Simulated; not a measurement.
# Ca2LaP3: what a guessed cell relaxes into, part 2 of 3

The task: take a trial cell of Ca2LaP3 to zero force and stress.

DFT PBE, scalar-relativistic, plane waves, PAW. The steps go on from the part before.

**3. Coarse relaxation**

input.yaml: that of step 2 with these lines changed.

```diff
@@ -25 +25,6 @@
   eigenvalues: true
+relax:
+  adjacent_minimum: "off"
+  f_tol: 0.04
+  max_steps: 70
+  cell: { stress_tol: 0.4 }
```

Started as:

```console
$ dft run input.yaml --threads 1 --pin off --max-ram 2048MiB --backend cpu --events-out ev --progress --plain --runs-dir out
```

The log of the run:

```text
Warning: RAYON_NUM_THREADS=1 ignored (pool sized by the plan → 1); use --threads N
Engine: dft, x86_64-unknown-linux-gnu
Pseudopotentials: kind: paw
Pseudopotential: Ca, paw, valence charge 10, recommended cutoff 420 eV (normal), Ca.paw
Pseudopotential: La, paw, valence charge 11, recommended cutoff 420 eV (normal), La.paw
Pseudopotential: P, paw, valence charge 5, recommended cutoff 420 eV (normal), P.paw
Functional definition: PBE
  parameter kappa = 0.804
  parameter beta = 0.06672455060314922
  exchange = pbe_x(kappa = kappa, mu = beta*pi^2/3)
  correlation = pbe_c(beta = beta)
Crystal: 6 atoms, lattice volume = 135.838 Å³
Basis set: ecut = 420 eV, 2641 PW (Γ), exchange–correlation on 90×90×50 points (8 copies of the dense FFT grid, shifted against one another)
Bands: 29, of which v1, the nominal top of the filled ones, is band 23 counted from 1 (22 counted from 0)
Symmetry: 24 space group operations
Space group: P6/mmm (ITA 191), of the structure as read, at distance tolerance 5.1e-5 Å
k-points: 12 of 54
Non-local potential: Ca, projectors of the file, l = 0: 3, l = 1: 2, l = 2: 2
Non-local potential: La, projectors of the file, l = 0: 3, l = 1: 2, l = 2: 2, l = 3: 3
Non-local potential: P, projectors of the file, l = 0: 2, l = 1: 2, l = 2: 2
PAW form: soft (Blöchl's): semilocal exchange-correlation on the pseudo side does not see the compensation charge
PAW one-centre angular grid: Ca, 110 points (default); XC on 64 Gauss nodes
PAW one-centre angular grid: La, 590 points (default); XC on 64 Gauss nodes
PAW one-centre angular grid: P, 110 points (default); XC on 64 Gauss nodes
Initial density: superposition of atomic densities (neutral atoms: chi_scale 0, normalization atom), corrected by the library's trained network
Initial wavefunctions: pseudopotential atomic-orbital guess
Functional: x = pbe(κ = 0.804, μ = 0.2195149727645171), c = pbe(β = 0.06672455060314922)
SCF iter   1: F=—  HF=-12152.768612 eV  |F-HF|=—  |Δ(HF+E_count)|=         —  Δρ=9.35e-3  dr2=5.43e-1  ethr=1.77e-3  ⟨swp⟩=7.2  Hψ=1508  notcnv=0
preconditioner: auto → Resta (q_TF=auto, 2.278 Å⁻¹)  ε∞=10.4  [insulator: Δε(μ)=0.116 eV  Ē_g=4.887 eV  σ=0.100 eV  W_gap=0.53  n_scr=32 (ndim 8)  ℏωp=14.9 eV  f_vac=0.000  D(μ)=1.62/eV (n_scr^D=6)  ε∞_Penn≈10.4]
SCF iter   2: F=—  HF=-12152.679520 eV  |F-HF|=—  |Δ(HF+E_count)|=   8.91e-2  Δρ=3.37e-3  dr2=3.14e-2  ethr=1.18e-3  ⟨swp⟩=3.1  Hψ=559  notcnv=0  defer=3
SCF iter   3: F=—  HF=-12152.674709 eV  |F-HF|=—  |Δ(HF+E_count)|=   4.81e-3  Δρ=1.55e-3  dr2=5.31e-3  ethr=6.83e-5  ⟨swp⟩=2.3  Hψ=489  notcnv=0  defer=3
SCF iter   4: F=—  HF=-12152.674053 eV  |F-HF|=—  |Δ(HF+E_count)|=   6.56e-4  Δρ=3.93e-4  dr2=4.23e-4  ethr=1.15e-5  ⟨swp⟩=2.2  Hψ=614  notcnv=0  defer=3
SCF iter   5: F=—  HF=-12152.674081 eV  |F-HF|=—  |Δ(HF+E_count)|=   2.84e-5  Δρ=1.99e-4  dr2=2.32e-4  ethr=9.20e-7  ⟨swp⟩=2.3  Hψ=512  notcnv=0  defer=3
SCF iter   6: F=—  HF=-12152.674059 eV  |F-HF|=—  |Δ(HF+E_count)|=   2.24e-5  Δρ=3.94e-5  dr2=5.14e-6  ethr=5.04e-7  ⟨swp⟩=2.0  Hψ=406  notcnv=0  defer=3
SCF iter   7: F=—  HF=-12152.674044 eV  |F-HF|=—  |Δ(HF+E_count)|=   1.45e-5  Δρ=2.34e-5  dr2=2.67e-6  ethr=1.12e-8  ⟨swp⟩=1.9  Hψ=406  notcnv=0  defer=3
SCF iter   8: F=-12152.674044 eV  HF=-12152.674044 eV  |F-HF|=4.33e-9  |Δ(HF+E_count)|=   2.83e-7  Δρ=2.30e-6  dr2=1.10e-8  ethr=2.17e-10  ⟨swp⟩=7.2  Hψ=1704  notcnv=0
SCF 1 converged in 8 iterations: F = -12152.674044 eV  dr2 = 1.10e-8
relax step   1: F+E_penalty+E_count = -12152.67404421 eV  Δ(F+E_penalty+E_count) = +0.000e0 eV  max|allowed force component| = 1.349e-17 eV/Å  Δτ_max = 0.0000 Å  P = +9.055 GPa  Ω = 135.838 Å³  (8 SCF iters, dr2 threshold 1.00e-7 eV, accepted)
Crystal: 6 atoms, lattice volume = 143.556 Å³
Basis set: ecut = 420 eV, 2785 PW (Γ), exchange–correlation on 90×90×50 points (8 copies of the dense FFT grid, shifted against one another)
Initial density: handed on by an earlier stage of this run
Initial wavefunctions: those handed on with the density
iter 1 solved again at ethr=1.20e-4 eV; its pass at ethr=3.10e-3 eV (dr2=5.53e-2 eV) is discarded
SCF iter   1: F=—  HF=-12153.349284 eV  |F-HF|=—  |Δ(HF+E_count)|=         —  Δρ=4.68e-3  dr2=5.82e-2  ethr=1.20e-4  ⟨swp⟩=2.1  Hψ=2200  notcnv=0
preconditioner: auto → Kerker (q_TF=auto, 2.257 Å⁻¹)  [metal: Δε(μ)=0.021 eV  Ē_g=4.314 eV  σ=0.100 eV  W_gap=0.12  n_scr=32 (ndim 8)  ℏωp=14.5 eV  f_vac=0.000  D(μ)=3.15/eV (n_scr^D=26)]
SCF iter   2: F=—  HF=-12153.338630 eV  |F-HF|=—  |Δ(HF+E_count)|=   1.07e-2  Δρ=2.75e-3  dr2=1.94e-2  ethr=1.20e-4  ⟨swp⟩=2.8  Hψ=495  notcnv=0
SCF iter   3: F=—  HF=-12153.333950 eV  |F-HF|=—  |Δ(HF+E_count)|=   4.68e-3  Δρ=1.22e-3  dr2=6.57e-3  ethr=4.21e-5  ⟨swp⟩=2.2  Hψ=536  notcnv=0
SCF iter   4: F=—  HF=-12153.333027 eV  |F-HF|=—  |Δ(HF+E_count)|=   9.22e-4  Δρ=3.88e-4  dr2=2.80e-4  ethr=1.43e-5  ⟨swp⟩=2.2  Hψ=477  notcnv=0
SCF iter   5: F=—  HF=-12153.333063 eV  |F-HF|=—  |Δ(HF+E_count)|=   3.57e-5  Δρ=9.49e-5  dr2=1.59e-5  ethr=6.09e-7  ⟨swp⟩=2.1  Hψ=527  notcnv=0
SCF iter   6: F=—  HF=-12153.333068 eV  |F-HF|=—  |Δ(HF+E_count)|=   5.27e-6  Δρ=1.72e-5  dr2=6.41e-7  ethr=3.45e-8  ⟨swp⟩=2.1  Hψ=555  notcnv=0
SCF iter   7: F=-12153.333068 eV  HF=-12153.333069 eV  |F-HF|=1.04e-8  |Δ(HF+E_count)|=   1.89e-7  Δρ=4.31e-6  dr2=5.49e-8  ethr=1.30e-9  ⟨swp⟩=8.4  Hψ=1683  notcnv=0
SCF 2 converged in 7 iterations: F = -12153.333068 eV  dr2 = 5.49e-8
relax step   2: F+E_penalty+E_count = -12153.33306850 eV  Δ(F+E_penalty+E_count) = -6.590e-1 eV  max|allowed force component| = 1.542e-17 eV/Å  Δτ_max = 0.0000 Å  P = +4.079 GPa  Ω = 143.556 Å³  energy of the carried Pulay correction = -4.874e-4 eV  (7 SCF iters, dr2 threshold 6.00e-7 eV, accepted)
Crystal: 6 atoms, lattice volume = 147.158 Å³
Basis set: ecut = 420 eV, 2869 PW (Γ), exchange–correlation on 90×90×50 points (8 copies of the dense FFT grid, shifted against one another)
iter 1 solved again at ethr=1.46e-4 eV; its pass at ethr=3.10e-3 eV (dr2=6.72e-2 eV) is discarded
SCF iter   1: F=—  HF=-12153.683962 eV  |F-HF|=—  |Δ(HF+E_count)|=         —  Δρ=3.83e-3  dr2=6.78e-2  ethr=1.46e-4  ⟨swp⟩=2.1  Hψ=2355  notcnv=0
preconditioner: auto → Kerker (q_TF=auto, 2.248 Å⁻¹)  [metal: Δε(μ)=0.066 eV  Ē_g=4.331 eV  σ=0.100 eV  W_gap=0.35  n_scr=32 (ndim 8)  ℏωp=14.4 eV  f_vac=0.000  D(μ)=3.25/eV (n_scr^D=26)]
SCF iter   2: F=—  HF=-12153.676084 eV  |F-HF|=—  |Δ(HF+E_count)|=   7.88e-3  Δρ=2.00e-3  dr2=9.50e-3  ethr=1.46e-4  ⟨swp⟩=3.4  Hψ=510  notcnv=0
SCF iter   3: F=—  HF=-12153.674468 eV  |F-HF|=—  |Δ(HF+E_count)|=   1.62e-3  Δρ=1.15e-3  dr2=4.05e-3  ethr=2.07e-5  ⟨swp⟩=2.2  Hψ=479  notcnv=0
SCF iter   4: F=—  HF=-12153.673587 eV  |F-HF|=—  |Δ(HF+E_count)|=   8.81e-4  Δρ=2.92e-4  dr2=1.32e-4  ethr=8.81e-6  ⟨swp⟩=2.0  Hψ=481  notcnv=0
SCF iter   5: F=—  HF=-12153.673731 eV  |F-HF|=—  |Δ(HF+E_count)|=   1.44e-4  Δρ=1.09e-4  dr2=4.12e-5  ethr=2.86e-7  ⟨swp⟩=2.2  Hψ=566  notcnv=0
SCF iter   6: F=—  HF=-12153.673729 eV  |F-HF|=—  |Δ(HF+E_count)|=   2.11e-6  Δρ=1.68e-5  dr2=7.18e-7  ethr=8.95e-8  ⟨swp⟩=1.9  Hψ=401  notcnv=0
SCF iter   7: F=-12153.673729 eV  HF=-12153.673729 eV  |F-HF|=1.20e-8  |Δ(HF+E_count)|=   3.25e-7  Δρ=3.90e-6  dr2=4.68e-8  ethr=1.30e-9  ⟨swp⟩=9.2  Hψ=1839  notcnv=0
SCF 3 converged in 7 iterations: F = -12153.673729 eV  dr2 = 4.68e-8
relax step   3: F+E_penalty+E_count = -12153.67372946 eV  Δ(F+E_penalty+E_count) = -3.407e-1 eV  max|allowed force component| = 6.746e-18 eV/Å  Δτ_max = 0.0000 Å  P = +1.294 GPa  Ω = 147.158 Å³  energy of the carried Pulay correction = -6.852e-4 eV  (7 SCF iters, dr2 threshold 6.00e-7 eV, accepted)
Crystal: 6 atoms, lattice volume = 148.006 Å³
Basis set: ecut = 420 eV, 2905 PW (Γ), exchange–correlation on 90×90×50 points (8 copies of the dense FFT grid, shifted against one another)
iter 1 solved again at ethr=7.00e-5 eV; its pass at ethr=3.10e-3 eV (dr2=3.22e-2 eV) is discarded
SCF iter   1: F=—  HF=-12153.742507 eV  |F-HF|=—  |Δ(HF+E_count)|=         —  Δρ=2.60e-3  dr2=3.30e-2  ethr=7.00e-5  ⟨swp⟩=2.2  Hψ=2305  notcnv=0
preconditioner: auto → Kerker (q_TF=auto, 2.245 Å⁻¹)  [metal: Δε(μ)=0.066 eV  Ē_g=4.418 eV  σ=0.100 eV  W_gap=0.36  n_scr=26 (ndim 8)  ℏωp=14.3 eV  f_vac=0.000  D(μ)=3.17/eV (n_scr^D=26)]
SCF iter   2: F=—  HF=-12153.738897 eV  |F-HF|=—  |Δ(HF+E_count)|=   3.61e-3  Δρ=1.31e-3  dr2=3.80e-3  ethr=7.00e-5  ⟨swp⟩=2.8  Hψ=535  notcnv=0
SCF iter   3: F=—  HF=-12153.738395 eV  |F-HF|=—  |Δ(HF+E_count)|=   5.01e-4  Δρ=7.56e-4  dr2=1.53e-3  ethr=8.25e-6  ⟨swp⟩=2.2  Hψ=468  notcnv=0
SCF iter   4: F=—  HF=-12153.738099 eV  |F-HF|=—  |Δ(HF+E_count)|=   2.97e-4  Δρ=1.97e-4  dr2=7.80e-5  ethr=3.33e-6  ⟨swp⟩=2.2  Hψ=577  notcnv=0
SCF iter   5: F=—  HF=-12153.738266 eV  |F-HF|=—  |Δ(HF+E_count)|=   1.67e-4  Δρ=9.17e-5  dr2=3.56e-5  ethr=1.70e-7  ⟨swp⟩=2.3  Hψ=542  notcnv=0
SCF iter   6: F=—  HF=-12153.738264 eV  |F-HF|=—  |Δ(HF+E_count)|=   2.13e-6  Δρ=2.78e-5  dr2=3.33e-6  ethr=7.74e-8  ⟨swp⟩=1.8  Hψ=368  notcnv=0
SCF iter   7: F=-12153.738264 eV  HF=-12153.738264 eV  |F-HF|=1.72e-8  |Δ(HF+E_count)|=   1.77e-7  Δρ=4.63e-6  dr2=6.94e-8  ethr=1.30e-9  ⟨swp⟩=9.2  Hψ=1850  notcnv=0
SCF 4 converged in 7 iterations: F = -12153.738264 eV  dr2 = 6.94e-8
relax step   4: F+E_penalty+E_count = -12153.73826376 eV  Δ(F+E_penalty+E_count) = -6.453e-2 eV  max|allowed force component| = 1.369e-17 eV/Å  Δτ_max = 0.0000 Å  P = +0.060 GPa  Ω = 148.006 Å³  energy of the carried Pulay correction = -7.159e-4 eV  (7 SCF iters, dr2 threshold 6.00e-7 eV, accepted)
Basis set: ecut = 420 eV, 2905 PW (Γ), exchange–correlation on 90×90×60 points (8 copies of the dense FFT grid, shifted against one another)
Initial wavefunctions: pseudopotential atomic-orbital guess (no wavefunctions were taken with the density)
iter 1 solved again at ethr=1.06e-6 eV; its pass at ethr=3.10e-3 eV (dr2=4.86e-4 eV) is discarded
SCF iter   1: F=—  HF=-12153.745659 eV  |F-HF|=—  |Δ(HF+E_count)|=         —  Δρ=2.09e-4  dr2=7.87e-6  ethr=1.06e-6  ⟨swp⟩=4.0  Hψ=2496  notcnv=0
preconditioner: auto → Kerker (q_TF=auto, 2.245 Å⁻¹)  [metal: Δε(μ)=0.020 eV  Ē_g=4.495 eV  σ=0.100 eV  W_gap=0.11  n_scr=26 (ndim 8)  ℏωp=14.3 eV  f_vac=0.000  D(μ)=3.19/eV (n_scr^D=26)]
SCF iter   2: F=—  HF=-12153.745692 eV  |F-HF|=—  |Δ(HF+E_count)|=   3.32e-5  Δρ=1.13e-4  dr2=2.36e-6  ethr=1.71e-8  ⟨swp⟩=2.1  Hψ=624  notcnv=0
SCF iter   3: F=—  HF=-12153.745708 eV  |F-HF|=—  |Δ(HF+E_count)|=   1.54e-5  Δρ=8.58e-6  dr2=2.65e-7  ethr=5.13e-9  ⟨swp⟩=2.1  Hψ=584  notcnv=0
SCF iter   4: F=—  HF=-12153.745708 eV  |F-HF|=—  |Δ(HF+E_count)|=   1.64e-8  Δρ=2.61e-6  dr2=8.80e-9  ethr=5.76e-10  ⟨swp⟩=2.2  Hψ=422  notcnv=0
SCF iter   5: F=-12153.745708 eV  HF=-12153.745708 eV  |F-HF|=5.37e-10  |Δ(HF+E_count)|=   4.36e-9  Δρ=6.97e-7  dr2=1.63e-9  ethr=8.35e-12  ⟨swp⟩=6.4  Hψ=1543  notcnv=0
SCF 5 converged in 5 iterations: F = -12153.745708 eV  dr2 = 1.63e-9
relax step   5: F+E_penalty+E_count = -12153.74570783 eV  Δ(F+E_penalty+E_count) = -7.444e-3 eV  max|allowed force component| = 1.234e-17 eV/Å  Δτ_max = 0.0000 Å  P = +0.145 GPa  Ω = 148.006 Å³  stress off target by 4.89e-1 GPa  SCF on the basis re-selected at this cell (its energy is not comparable with the rows above)  (5 SCF iters)
basis re-selected at this cell: Δ(F+E_penalty+E_count) = -7.444e-3 eV, ΔP = +0.085 GPa vs the last step (what re-selecting the basis moved, of the pressure what is left beyond the Pulay correction that the steps carried, after the strain that the cell walked since its last selection, with what the two solves' SCF thresholds leave and, on support functions, any second-order correction that the steps lacked; it is no measure of the basis error at this ecutwfc). The dense FFT grid was sized anew with the basis: this SCF ran on 45×45×30 points, the steps before it on 45×45×25, so part of this shift can come from that change (see relax.cell in the input reference). This SCF's stress stands 4.89e-1 GPa from its target on what of the cell is left free (relax.cell.stress_tol is 4.00e-1 GPa) and its largest allowed force component is 1.23e-17 eV/Å (relax.f_tol is 4.00e-2 eV/Å): not within both, so this SCF does not close the relaxation
Crystal: 6 atoms, lattice volume = 148.092 Å³
iter 1 solved again at ethr=1.10e-6 eV; its pass at ethr=3.10e-3 eV (dr2=5.06e-4 eV) is discarded
SCF iter   1: F=—  HF=-12153.746507 eV  |F-HF|=—  |Δ(HF+E_count)|=         —  Δρ=3.10e-4  dr2=5.41e-4  ethr=1.10e-6  ⟨swp⟩=3.3  Hψ=2108  notcnv=0
preconditioner: auto → Kerker (q_TF=auto, 2.245 Å⁻¹)  [metal: Δε(μ)=0.027 eV  Ē_g=4.492 eV  σ=0.100 eV  W_gap=0.15  n_scr=26 (ndim 8)  ℏωp=14.3 eV  f_vac=0.000  D(μ)=3.15/eV (n_scr^D=26)]
SCF iter   2: F=—  HF=-12153.746452 eV  |F-HF|=—  |Δ(HF+E_count)|=   5.57e-5  Δρ=1.45e-4  dr2=4.31e-5  ethr=1.10e-6  ⟨swp⟩=2.0  Hψ=416  notcnv=0
SCF iter   3: F=—  HF=-12153.746444 eV  |F-HF|=—  |Δ(HF+E_count)|=   7.27e-6  Δρ=8.21e-5  dr2=2.04e-5  ethr=9.37e-8  ⟨swp⟩=1.9  Hψ=460  notcnv=0
SCF iter   4: F=—  HF=-12153.746441 eV  |F-HF|=—  |Δ(HF+E_count)|=   3.69e-6  Δρ=3.32e-5  dr2=2.79e-6  ethr=4.44e-8  ⟨swp⟩=2.0  Hψ=383  notcnv=0
SCF iter   5: F=-12153.746440 eV  HF=-12153.746440 eV  |F-HF|=3.62e-8  |Δ(HF+E_count)|=   6.18e-7  Δρ=7.60e-6  dr2=1.79e-7  ethr=1.30e-9  ⟨swp⟩=8.0  Hψ=1671  notcnv=0
SCF 6 converged in 5 iterations: F = -12153.746440 eV  dr2 = 1.79e-7
relax step   6: F+E_penalty+E_count = -12153.74643991 eV  Δ(F+E_penalty+E_count) = -7.321e-4 eV  max|allowed force component| = 2.255e-17 eV/Å  Δτ_max = 0.0000 Å  P = +0.017 GPa  Ω = 148.092 Å³  energy of the carried Pulay correction = -3.019e-6 eV  (5 SCF iters, dr2 threshold 5.98e-7 eV, accepted)
iter 1 solved again at ethr=1.06e-6 eV; its pass at ethr=3.10e-3 eV (dr2=4.90e-4 eV) is discarded
SCF iter   1: F=—  HF=-12153.746442 eV  |F-HF|=—  |Δ(HF+E_count)|=         —  Δρ=8.60e-6  dr2=2.08e-7  ethr=1.06e-6  ⟨swp⟩=4.0  Hψ=2494  notcnv=0
eigensolver tolerance schedule: the retry pair's looser diagonalisation over-reported the residual by 2348.12 of it (diagonalisation noise at 4.17 of the residual, at the tolerance the schedule requests for it); recorded, not acted on — ethr = c·dr2/N_el stays at c = 1.0e-1
preconditioner: auto → Kerker (q_TF=auto, 2.245 Å⁻¹)  [metal: Δε(μ)=0.020 eV  Ē_g=4.503 eV  σ=0.100 eV  W_gap=0.11  n_scr=26 (ndim 8)  ℏωp=14.3 eV  f_vac=0.000  D(μ)=3.15/eV (n_scr^D=26)]
SCF iter   2: F=—  HF=-12153.746445 eV  |F-HF|=—  |Δ(HF+E_count)|=   3.27e-6  Δρ=5.49e-6  dr2=9.51e-8  ethr=4.53e-10  ⟨swp⟩=3.6  Hψ=823  notcnv=0
SCF iter   3: F=—  HF=-12153.746445 eV  |F-HF|=—  |Δ(HF+E_count)|=   7.56e-9  Δρ=3.67e-6  dr2=5.65e-8  ethr=2.07e-10  ⟨swp⟩=2.0  Hψ=421  notcnv=0
SCF iter   4: F=-12153.746445 eV  HF=-12153.746445 eV  |F-HF|=1.58e-9  |Δ(HF+E_count)|=   4.55e-9  Δρ=1.20e-6  dr2=3.41e-9  ethr=8.35e-12  ⟨swp⟩=5.2  Hψ=1685  notcnv=0
SCF 7 converged in 4 iterations: F = -12153.746445 eV  dr2 = 3.41e-9
relax step   7: F+E_penalty+E_count = -12153.74644516 eV  Δ(F+E_penalty+E_count) = -5.250e-6 eV  max|allowed force component| = 2.641e-17 eV/Å  Δτ_max = 0.0000 Å  P = +0.017 GPa  Ω = 148.092 Å³  stress off target by 1.89e-2 GPa  SCF on the basis re-selected at this cell (its energy is not comparable with the rows above)  (4 SCF iters)
basis re-selected at this cell: Δ(F+E_penalty+E_count) = -5.250e-6 eV, ΔP = +0.000 GPa vs the last step (what re-selecting the basis moved, of the pressure what is left beyond the Pulay correction that the steps carried, after the strain that the cell walked since its last selection, with what the two solves' SCF thresholds leave and, on support functions, any second-order correction that the steps lacked; it is no measure of the basis error at this ecutwfc). This SCF's stress stands 1.89e-2 GPa from its target on what of the cell is left free (relax.cell.stress_tol is 4.00e-1 GPa) and its largest allowed force component is 2.64e-17 eV/Å (relax.f_tol is 4.00e-2 eV/Å): within both
SCF converged after 4 iterations
Free energy (F): -12153.746445 eV
Harris-Foulkes:  -12153.746445 eV  (|F-HF|=1.58e-9)
Internal energy: -12153.730691 eV  (E = F + TS)
E sigma→0 (E₀):  -12153.738568 eV
Entropy (-TS):   -0.015754 eV (-2.626 meV/atom)
Fermi energy:    8.296973 eV
--- Per-component energies (eV) ---
  E_band       = -283.867051
  E_kinetic    = 956.381282
  E_local      = -2058.529056  (includes V_loc(G=0)·N_el)
  E_nonlocal   = 327.154193
  E_hartree    = 689.306327
  E_xc         = -596.727037
  E_vxc        = -670.337907  (∫ρ·V_xc dr)
  E_paw        = -8842.744498  (= ΣΔE_a)
  E_vpaw       = -217.148505  (= ΣTr[D̂ρ^β])
  E_aug_tail   = -0.000003  (compensation charges beyond the density's cutoff)
  E_ewald      = -2628.571898
  E_smearing   = -0.015754  (= −TS)
  E_closure    = -0.000000  (closes the sum)
  Σ components = -12153.746445   (vs F -12153.746445, Δ=0.00e0)
--- Forces (eV/Å), atoms counted from 1 ---
  atom   1  Ca     0.00000000    -0.00000000     0.00000000
  atom   2  Ca    -0.00000000     0.00000000     0.00000000
  atom   3  La     0.00000000     0.00000000     0.00000000
  atom   4  P      0.00000000     0.00000000     0.00000000
  atom   5  P     -0.00000000     0.00000000     0.00000000
  atom   6  P      0.00000000    -0.00000000     0.00000000
  max |Σ_I F_I| component: 8.10e-18 eV/Å
--- Stress (GPa, compression-positive) ---
        0.018854      -0.000000       0.000000
       -0.000000       0.018854       0.000000
        0.000000       0.000000       0.012219
  P = ⅓ Tr σ = 0.0166 GPa (0.166 kbar)
--- Band table (eV; the first three rows and the last of 12) ---
  k-point 0: bands = ["-31.2775", "-31.2603", "-25.7044", "-12.5200", "-12.5200", "-12.3975", "-12.3975", "-12.3351", "-12.2949", "-9.3379", "-9.3379", "-9.1301", "-2.3351", "-0.1781", "-0.1781", "3.9374", "5.5155", "5.5155", "7.2092", "7.2092", "7.3097", "7.7373", "8.0682", "8.7909", "8.9577", "8.9577", "9.0136", "9.1413", "9.1413"]
  k-point 1: bands = ["-31.2764", "-31.2594", "-25.6996", "-12.5141", "-12.5141", "-12.3949", "-12.3949", "-12.3683", "-12.3176", "-9.3295", "-9.3295", "-9.2067", "-2.1456", "-0.1898", "-0.1898", "4.1817", "5.3982", "5.3982", "6.0723", "6.8838", "6.8838", "8.2597", "8.8438", "8.9695", "8.9695", "8.9738", "9.0102", "9.0842", "9.0842"]
  k-point 2: bands = ["-31.2743", "-31.2576", "-25.6899", "-12.5022", "-12.5022", "-12.4334", "-12.3897", "-12.3897", "-12.3626", "-9.3550", "-9.3126", "-9.3126", "-1.7236", "-0.2145", "-0.2145", "4.7388", "4.7610", "5.1669", "5.1669", "6.4021", "6.4021", "8.8803", "8.9521", "8.9951", "9.0214", "9.0214", "9.0467", "9.0467", "9.5460"]
  k-point 11: bands = ["-31.2649", "-31.2649", "-25.6853", "-12.5079", "-12.4435", "-12.4435", "-12.4247", "-12.4247", "-12.3689", "-9.4264", "-9.3073", "-9.3073", "-1.0027", "-1.0027", "-0.3005", "5.3245", "5.3245", "6.0163", "6.0163", "6.2992", "6.4338", "7.9543", "7.9543", "8.1257", "8.4613", "8.9270", "9.0068", "9.0558", "9.0558"]
--- Relaxed structure (5 steps of the walk, 5 accepted, 2 SCFs on fresh bases) ---
  F+E_penalty+E_count = -12153.74644516 eV   max|allowed force component| = 2.641e-17 eV/Å   (the final SCF, on the basis selected at the relaxed cell)
  cell:  # Å, volume = 148.0924 Å³
    - [6.452778306691213, -2.8331400592613615e-9, 0.0]
    - [-3.2263891508920355, 5.588269940000295, 0.0]
    - [0.0, 0.0, 4.10684789536499]
  atoms:
    - { symbol: Ca, position: [0.33333333333333337, 0.6666666666666667, 0.0] }
    - { symbol: Ca, position: [0.6666666666666667, 0.33333333333333337, 0.0] }
    - { symbol: La, position: [-2.0273947893051932e-35, -5.5345288813623534e-36, 0.0] }
    - { symbol: P, position: [0.5, 0.0, 0.5] }
    - { symbol: P, position: [0.5, 0.5000000000000001, 0.5] }
    - { symbol: P, position: [2.7755575615628914e-17, 0.5000000000000001, 0.5] }
```

Wall time 14 s (1 thread of INTEL XEON PLATINUM 8581C at 2.30GHz (Emerald Rapids), shared host); peak memory 0.48 GiB.

The steps of the relaxation:

| step | E - E(step 1) (eV/cell) | largest force component (eV/Å) | pressure (GPa) | volume (Å³) |
| --- | --- | --- | --- | --- |
| 1 | 0.0000 | 0.0000 | 9.05 | 135.84 |
| 2 | -0.6590 | 0.0000 | 4.08 | 143.56 |
| 3 | -0.9997 | 0.0000 | 1.29 | 147.16 |
| 4 | -1.0642 | 0.0000 | 0.06 | 148.01 |
| 5 | -1.0717 | 0.0000 | 0.15 | 148.01 |
| 6 | -1.0724 | 0.0000 | 0.02 | 148.09 |
| 7 | -1.0724 | 0.0000 | 0.02 | 148.09 |

Step 1 is the start. Steps 5, 7 each repeat the geometry before them on a plane-wave basis chosen anew, so the energy can jump there without any move.

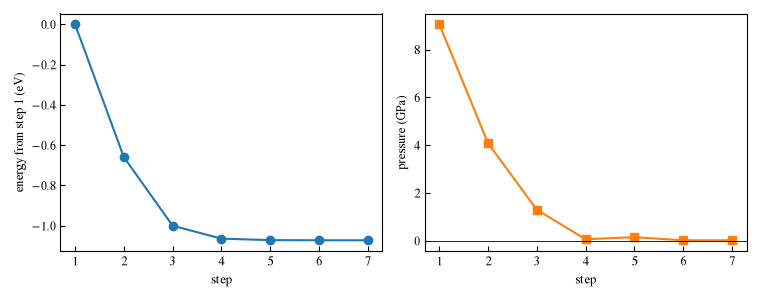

Energy and pressure along the relaxation.

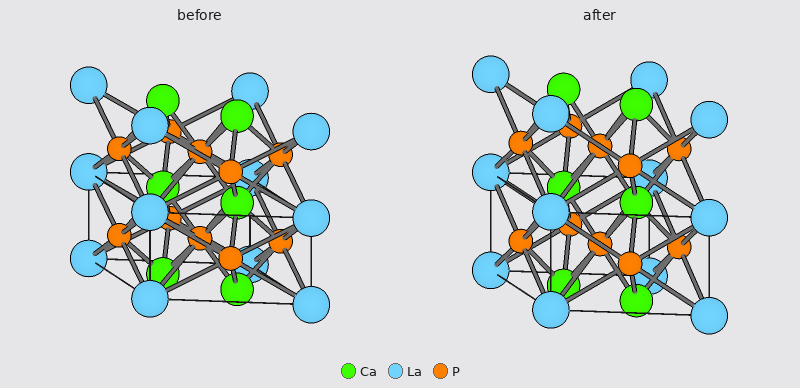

Before and after, at one scale.

|  | before | after | change |
| --- | --- | --- | --- |
| a (Å) | 6.575 | 6.453 | -1.9 % |
| b (Å) | 6.575 | 6.453 | -1.9 % |
| c (Å) | 3.628 | 4.107 | +13.2 % |
| volume (Å³/atom) | 22.64 | 24.68 | +9.0 % |
| shortest distance (Å) | 2.626 | 2.772 | +5.6 % |
| space group (0.01 Å) | P6/mmm | P6/mmm | same |

The run keeps the 24 symmetry operations of the start, so it could not have lowered the symmetry.

[end of part 2 of 3]
